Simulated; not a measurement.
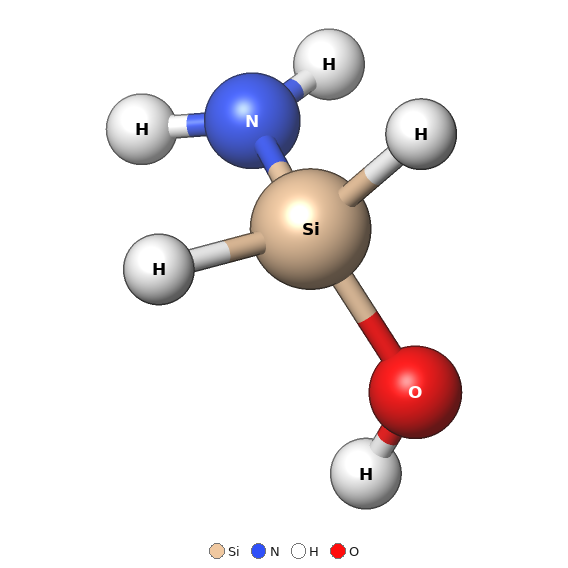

A ball-and-stick model of a molecule.

Computed geometry: PBE0-D4/def2-TZVP optimisation.

Describe the molecule.

It has 8 atoms: 5 hydrogen, 1 nitrogen, 1 oxygen and 1 silicon (H₅NOSi). This geometry has C1 symmetry. Coordination: 1 Si tetrahedral; 1 N trigonal planar; 1 O bent.

The parts below concern this one geometry. Atoms keep their numbers from picture to picture.

### Vibrations

Harmonic vibrations computed with RKS PBE0-D4/def2-TZVP at a stationary point of the same level.

> How many vibrational modes are there, and where do they lie?

18 modes: 121, 267, 295, 355, 553, 747, 821, 871, 892, 922, 946, 956, 1580, 2213, 2258, 3626, 3725, 3921 cm⁻¹.

### Electronic properties

Method: RKS PBE0-D4/def2-TZVPP.

Predict the main results.

- HOMO energy (Kohn–Sham orbital): −7.64 eV
- LUMO energy (Kohn–Sham orbital): 0.64 eV
- HOMO–LUMO gap: 8.28 eV
- dispersion correction: −9.2 kJ/mol

### Charges

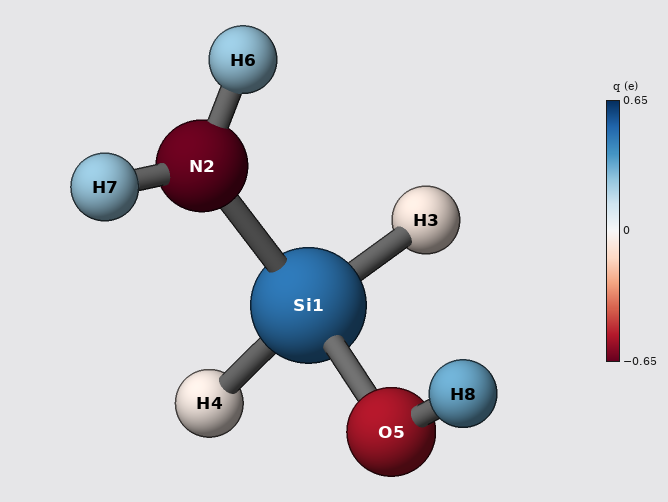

Atoms are coloured by their Mulliken charges. Properties computed with RKS PBE0-D4/def2-TZVP.

Give the Mulliken charges atom by atom.

```
atom  value (e)
 Si1       0.47
  N2      −0.64
  H3      −0.07
  H4      −0.05
  O5      −0.52
  H6       0.24
  H7       0.24
  H8       0.32
```

### Dipole moment

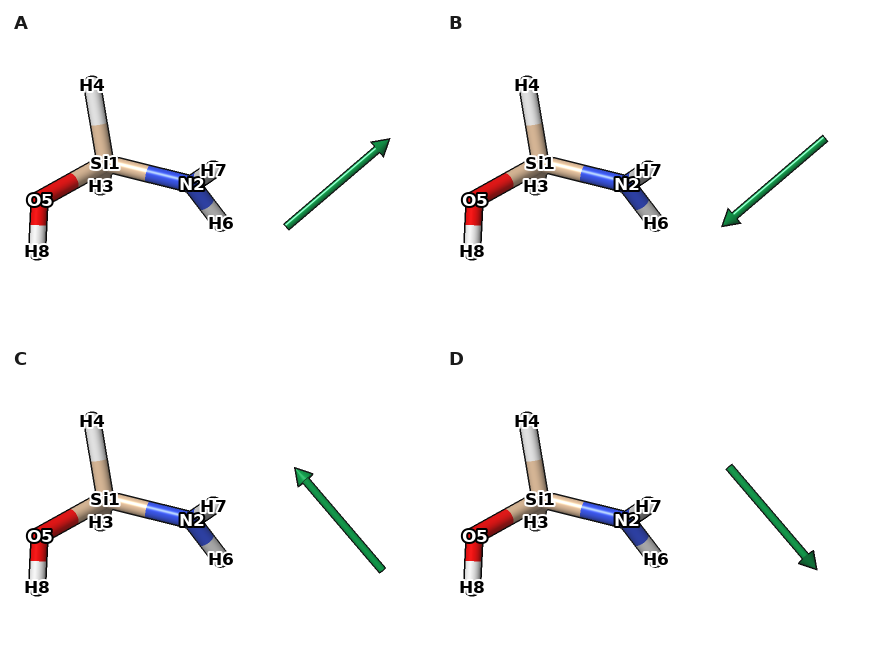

The same molecule four times, each with an arrow. Method: RKS PBE0-D4/def2-TZVP.

> Which arrow points along the dipole moment, from the negative to the positive end?

D. The dipole moment is 2.40 D; it points from the side of H4 to the side of H6 (the outermost atoms at the two ends).

Mulliken values depend strongly on the basis set and can even reverse the polarity of a bond.

Wall-clock times with 8 atoms in the input: PBE0-D4/def2-TZVPP, 0.85 s; PBE0-D4/def2-TZVP relaxation, 12 s; PBE0-D4/def2-TZVP vibrational analysis, 26 s. They ran on 4 threads of Arm Neoverse V2. Launch command: `dft run in.yaml --threads 4 --pin off --events-out ev --progress --plain --max-ram 9574MiB`. The times give a sense of scale, and aren't a controlled comparison. The hosts were shared, so the times are rough. The program was a development build.
